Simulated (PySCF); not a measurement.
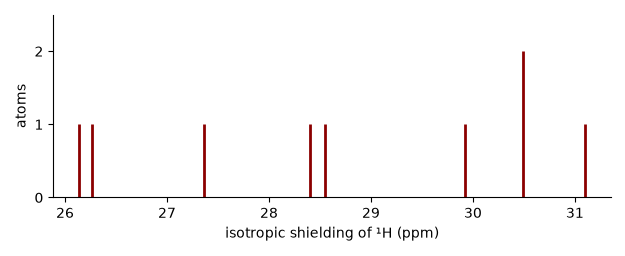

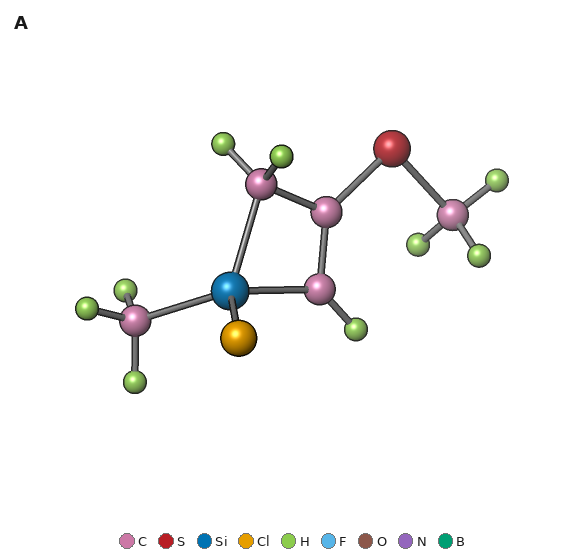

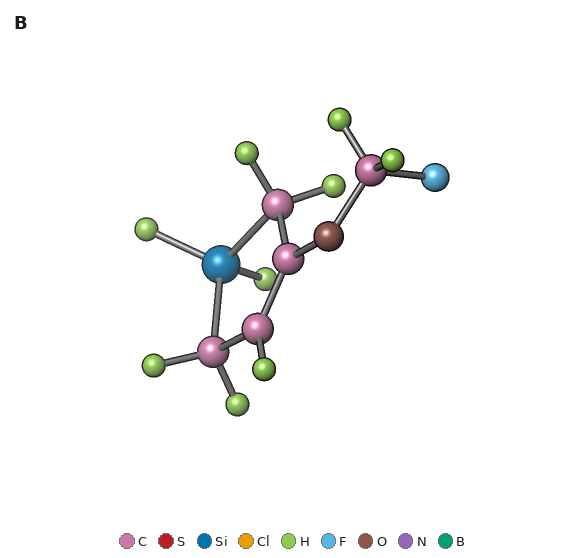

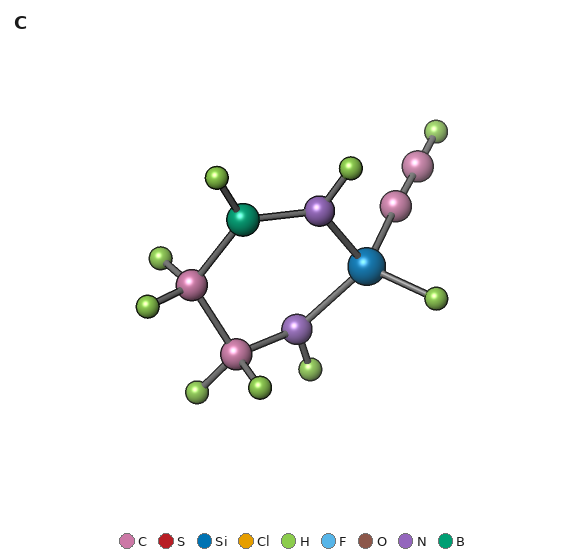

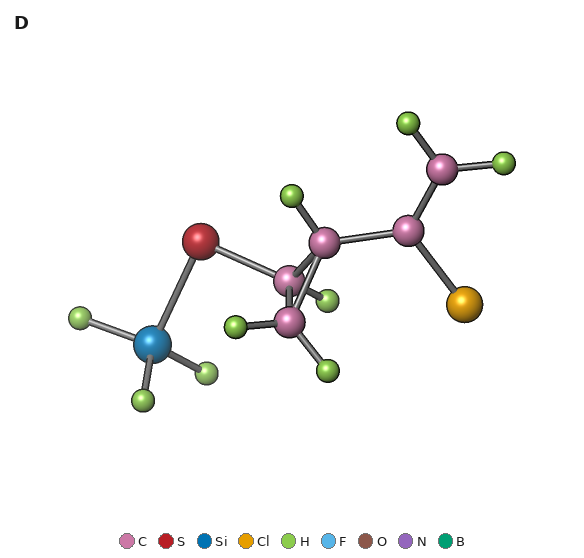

The sticks are computed shieldings of one of the molecules, for one fixed geometry (GFN2-xTB) with near-equal lines merged to their mean. Low shielding means a high chemical shift. Method: GIAO PBE0/pcSseg-1 NMR shielding, non-relativistic, gas phase (PySCF 2.14.0).

> Which molecule gives this pattern?

C, `C#C[Si@H]1NBCCN1`. Its 9 H atoms give lines at 26.13, 26.27, 27.36, 28.40, 28.55, 29.93, 30.49 (2 atoms), 31.10 ppm.

The geometry is semi-empirical. Around B, Si such bond lengths and angles can be off by a tenth of an ångström or more and by several degrees, and values that hang on the shape move with them.

Timing: 4 timed runs behind this (PBE0/pcSseg-1 NMR shielding; inputs of 17 atoms) needed 68 to 84 s of wall time each, on one thread of Arm Neoverse N1. The hosts were shared, so the times are rough.
